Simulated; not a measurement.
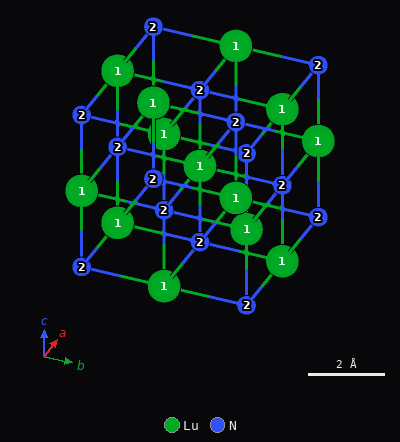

**Figure 1.** The structure as given in the input (ball-and-stick view of the cell 4 times as large as that of the calculation, set on its symmetry axes, seen at an oblique angle; atoms are numbered from 1 in the order of the input). An atom can appear more than once, as a periodic image.

**LuN: single-point calculation**

LuN (Fm-3m, 2 atoms in the cell), computed with DFT PBE+U, scalar-relativistic, plane waves, PAW, Ueff = 7 eV on N p, no spin polarisation.

The structure was built on a prototype by a generator; it need not be a known phase. Figures and captions count atoms from 1; the log counts them from 0 in places.

Input
```yaml
crystal:
  lattice:
    - [0.0, 2.39091607, 2.39091607]
    - [2.39091607, 0.0, 2.39091607]
    - [2.39091607, 2.39091607, 0.0]
  atoms:
    - { symbol: Lu, position: [0.5, 0.5, 0.5] }
    - { symbol: "N", position: [0.0, 0.0, 0.0] }
basis:
  ecutwfc: 420
kpoints:
  mp_grid: { grid: [6, 6, 6] }
hamiltonian:
  xc: pbe
  hubbard: { sites: [{ species: "N", l: p, u_eff: 7.0 }] }
scf:
  occupations: { method: gaussian, width: 0.1 }
output:
  forces: true
  stress: true
  eigenvalues: true
```

Machine: 8 threads of AMD EPYC (Zen 3), 32 GiB of memory available, shared host.

Run as:
```bash
dft run input.yaml --threads 8 --pin off --max-ram 14336MiB --backend cpu --events-out ev --progress --plain --runs-dir out
```

What the program printed
```
Lu: projections on atomic orbitals take those of the free atom [Kr 4d10] 4f14 5s2 5p6 5d1 6s2, of charge +0.00 (hamiltonian.pseudopotentials.projection_atoms); the dataset's partial waves leave at most 5.1e-5 of an orbital's norm unspanned inside its sphere
N: projections on atomic orbitals take those of the free atom [He] 2s2 2p3, of charge +0.00 (hamiltonian.pseudopotentials.projection_atoms); the dataset's partial waves leave at most 9.3e-9 of an orbital's norm unspanned inside its sphere
Engine: dft, x86_64-unknown-linux-gnu
Pseudopotentials: kind: paw
Pseudopotential: Lu, paw, valence charge 25, recommended cutoff 420 eV (normal), Lu.paw
Pseudopotential: N, paw, valence charge 5, recommended cutoff 420 eV (normal), N.paw
Functional definition: PBE
  parameter kappa = 0.804
  parameter beta = 0.06672455060314922
  exchange = pbe_x(kappa = kappa, mu = beta*pi^2/3)
  correlation = pbe_c(beta = beta)
Crystal: 2 atoms, lattice volume = 27.335 Å³
Basis set: ecut = 420 eV, 531 PW (Γ), exchange–correlation on 48×48×48 points (8 copies of the dense FFT grid, shifted against one another)
Bands: 19, of which v1, the nominal top of the filled ones, is band 15 counted from 1 (14 counted from 0)
Symmetry: 48 space group operations
Space group: Fm-3m (ITA 225), of the structure as read, at distance tolerance 3.0e-5 Å
k-points: 16 of 216
Non-local potential: Lu, projectors of the file, l = 0: 3, l = 1: 2, l = 2: 2, l = 3: 3
Non-local potential: N, projectors of the file, l = 0: 2, l = 1: 2, l = 2: 1
PAW form: soft (Blöchl's): semilocal exchange-correlation on the pseudo side does not see the compensation charge
PAW one-centre angular grid: Lu, 590 points (default); XC on 64 Gauss nodes
PAW one-centre angular grid: N, 110 points (default); XC on 64 Gauss nodes
Initial density: superposition of atomic densities (chi_scale 0.1, normalization cell, long waves kept (reshape's long-wave potential 0.00 eV rms))
Initial wavefunctions: pseudopotential atomic-orbital guess
Functional: x = pbe(κ = 0.804, μ = 0.2195149727645171), c = pbe(β = 0.06672455060314922)
iter 1 solved again at ethr=2.21e-3 eV; its pass at ethr=3.10e-3 eV (dr2=6.63e-1 eV) is discarded
SCF iter   1: F=—  HF=-15114.787952 eV  |F-HF|=—  |Δ(HF+E_count)|=         —  Δρ=5.20e-2  dr2=6.67e-1  ethr=2.21e-3  ⟨swp⟩=1.4  Hψ=2119  notcnv=0
preconditioner: auto → none  [insulator: Δε(μ)=0.410 eV  Ē_g=14.658 eV  σ=0.100 eV  W_gap=1.00  n_scr=14 (ndim 8)  ℏωp=37.6 eV  f_vac=0.000  D(μ)=0.00/eV (n_scr^D=0)  ε∞_Penn≈7.6]
SCF iter   2: F=—  HF=-15115.397312 eV  |F-HF|=—  |Δ(HF+E_count)|=   6.09e-1  Δρ=2.68e-2  dr2=8.56e-2  ethr=2.21e-3  ⟨swp⟩=2.9  Hψ=615  notcnv=0
SCF iter   3: F=—  HF=-15115.713453 eV  |F-HF|=—  |Δ(HF+E_count)|=   3.16e-1  Δρ=2.46e-2  dr2=1.91e-1  ethr=2.85e-4  ⟨swp⟩=3.6  Hψ=892  notcnv=0
SCF iter   4: F=—  HF=-15115.667427 eV  |F-HF|=—  |Δ(HF+E_count)|=   4.60e-2  Δρ=2.14e-3  dr2=1.57e-3  ethr=2.85e-4  ⟨swp⟩=3.6  Hψ=778  notcnv=0
SCF iter   5: F=—  HF=-15115.667620 eV  |F-HF|=—  |Δ(HF+E_count)|=   1.93e-4  Δρ=2.47e-3  dr2=1.74e-3  ethr=5.25e-6  ⟨swp⟩=2.7  Hψ=709  notcnv=0
SCF iter   6: F=—  HF=-15115.667094 eV  |F-HF|=—  |Δ(HF+E_count)|=   5.25e-4  Δρ=4.47e-4  dr2=4.84e-5  ethr=5.25e-6  ⟨swp⟩=2.5  Hψ=569  notcnv=0
SCF iter   7: F=—  HF=-15115.667090 eV  |F-HF|=—  |Δ(HF+E_count)|=   4.35e-6  Δρ=1.16e-4  dr2=3.07e-6  ethr=1.61e-7  ⟨swp⟩=2.1  Hψ=544  notcnv=0
SCF iter   8: F=-15115.667090 eV  HF=-15115.667090 eV  |F-HF|=1.48e-8  |Δ(HF+E_count)|=   5.04e-7  Δρ=9.22e-6  dr2=1.27e-8  ethr=3.33e-10  ⟨swp⟩=7.6  Hψ=2222  notcnv=0
SCF 1 converged in 8 iterations: F = -15115.667090 eV  dr2 = 1.27e-8
  greatest PAW one-centre occupation: 0.998 electrons in one spin orbital (limit 2), on the Lu atom at site 0 (counted from 0), in its partial waves of l = 0
SCF converged after 8 iterations
Free energy (F): -15115.667090 eV
Harris-Foulkes:  -15115.667090 eV  (|F-HF|=1.48e-8)
Internal energy: -15115.667090 eV  (E = F + TS)
E sigma→0 (E₀):  -15115.667090 eV
Fermi energy:    16.020015 eV
--- Per-component energies (eV) ---
  E_band       = 136.731877
  E_kinetic    = 553.296503
  E_local      = -6202.138885  (includes V_loc(G=0)·N_el)
  E_nonlocal   = 619.716837
  E_hartree    = 2588.150859
  E_xc         = -280.850901
  E_vxc        = -338.081062  (∫ρ·V_xc dr)
  E_hubbard    = 4.123378  (on-site DFT+U / exact-exchange correction)
  E_vhub       = -7.117273  (the Hubbard potential's part of the band-sum identity)
  E_paw        = -7500.658646  (= ΣΔE_a)
  E_vpaw       = 334.764153  (= ΣTr[D̂ρ^β])
  E_aug_tail   = 0.000166  (compensation charges beyond the density's cutoff)
  E_ewald      = -4897.306400
  E_smearing   = -0.000000  (= −TS)
  E_closure    = -0.000000  (closes the sum)
  Σ components = -15115.667090   (vs F -15115.667090, Δ=0.00e0)
--- Forces (eV/Å), atoms counted from 1 ---
  atom   1  Lu     0.00000000    -0.00000000     0.00000000
  atom   2  N     -0.00000000     0.00000000    -0.00000000
  max |Σ_I F_I| component: 1.27e-28 eV/Å
--- Stress (GPa, compression-positive) ---
       -0.024524      -0.000000       0.000000
        0.000000      -0.024524       0.000000
       -0.000000       0.000000      -0.024524
  P = ⅓ Tr σ = -0.0245 GPa (-0.245 kbar)
--- Band table (eV; the first three rows and the last of 16) ---
  k-point 0: bands = ["-38.4506", "-8.9065", "-8.9065", "-8.9065", "3.0983", "12.5198", "12.5198", "12.5198", "12.7455", "12.9157", "12.9157", "12.9157", "15.6730", "15.6730", "15.6730", "19.5655", "19.5655", "19.5655", "20.0143"]
  k-point 1: bands = ["-38.4451", "-9.1081", "-8.9213", "-8.9213", "3.5720", "12.3683", "12.5509", "12.5509", "12.7618", "12.8881", "12.8881", "12.9167", "14.3571", "14.9306", "14.9306", "19.7219", "20.2719", "20.2719", "21.4289"]
  k-point 2: bands = ["-38.4333", "-9.4832", "-8.9503", "-8.9503", "4.5969", "11.5453", "12.6719", "12.6719", "12.7961", "12.8420", "12.8420", "12.9186", "13.1162", "13.8090", "13.8090", "20.6150", "21.9390", "21.9390", "23.2853"]
  k-point 15: bands = ["-38.4010", "-9.4847", "-9.2739", "-9.1706", "4.3910", "12.4458", "12.6558", "12.7908", "12.8526", "12.8624", "12.8687", "12.8962", "13.2996", "13.8105", "13.9589", "18.6023", "22.2598", "24.2525", "24.9242"]
Occupation matrices written to [file]
```

Summary

```tsv
quantity	value
outcome	converged
space group (tolerance 0.01 Å)	Fm-3m (225)
electrons treated	30
free energy	−15115.6671 eV
Fermi energy	16.020 eV
gap on the k-point mesh	0.69 eV
pressure	−0.02 GPa
largest force (length of the vector)	under 0.001 eV/Å
wall time	0.73 s (CPU time 3 s)
peak memory	0.34 GiB
```
